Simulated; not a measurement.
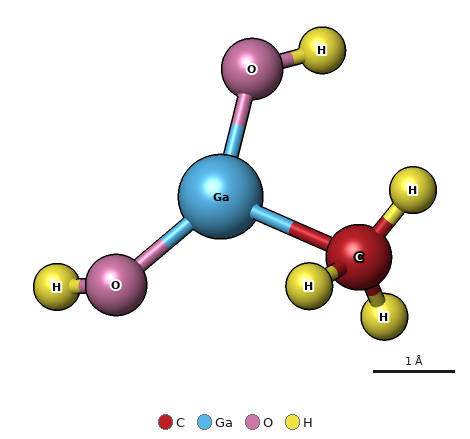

**Figure 1.** The structure as given in the input (ball-and-stick view, seen at a tilt). Sticks mark near contacts. Bond lengths as drawn: C–Ga 2.14 Å, C–H 1.09 to 1.10 Å, Ga–O 1.73 to 1.75 Å and H–O 0.97 Å.

# Single-point calculation of CH₅GaO₂ (charge +1)

System: CH₅GaO₂, charge +1, multiplicity 2.
Method: PBE/def2-SVP, UKS.

The geometry was optimised with r2SCAN/def2-SVP.

Input file
```yaml
crystal:
  periodic: [false, false, false]
  atoms:
    - {symbol: C, position_ang: [0.036575, 0.744131, -1.202276]}
    - {symbol: Ga, position_ang: [0.071684, -0.426918, 0.593924]}
    - {symbol: O, position_ang: [0.952429, -1.879858, 0.248212]}
    - {symbol: O, position_ang: [-0.584565, 0.556651, 1.883417]}
    - {symbol: H, position_ang: [-0.795709, 0.236747, -1.711121]}
    - {symbol: H, position_ang: [1.057522, 0.422177, -1.465698]}
    - {symbol: H, position_ang: [-0.107454, 1.793101, -0.924227]}
    - {symbol: H, position_ang: [0.786466, -2.662697, 0.801247]}
    - {symbol: H, position_ang: [-1.328548, 1.170565, 1.759623]}
basis:
  gaussian:
    orbitals: def2-SVP
total_charge: 1
magnetization:
  spin_polarized: true
  initial_magnetization: 1
hamiltonian:
  xc: pbe
```

Hardware: 1 thread of Arm Neoverse V2, 128 GiB of memory available, shared host.

Launch command:
```bash
dft run run.yaml --threads 1 --pin off --max-ram 3480MiB --events-out events.jsonl --progress --plain --runs-dir runs
```

Output
```
Functional definition: PBE
  name "PBE"
  parameter kappa = 0.804
  parameter beta = 0.06672455060314922
  exchange = pbe_x(kappa = kappa, mu = beta*pi^2/3)
  correlation = pbe_c(beta = beta)
1089 factors; their error is unknown
mean field evaluation 1: about -57529.8441 eV, gradient 8.7e1 eV
mean field evaluation 2: about -57370.8390 eV, gradient 1.8e2 eV
mean field evaluation 4: about -57548.5520 eV, gradient 4.0e1 eV
mean field evaluation 8: about -57558.1263 eV, gradient 1.1e0 eV
mean field evaluation 16: about -57558.0890 eV, gradient 1.8e-3 eV
mean field -57558.08898289 eV, -2115.2207558472 hartree, gradient 6.0e-6 eV, S^2 0.754427; 2 other end points of the search recorded, 0 dependent functions left out
reference -57558.08902038 eV, -2115.2207572250 hartree; 29, 28 occupied and 70, 71 virtual orbitals, 1089 factors
Total energy: -57558.08902038 eV, -2115.2207572250 hartree
```

Summary

- outcome: converged
- total energy: −2115.220757 hartree
- basis functions: 99
- ⟨S²⟩: 0.754
- SCF solution under orbital rotations: stable
- wall time: 6 s
- peak memory: 0.15 GiB
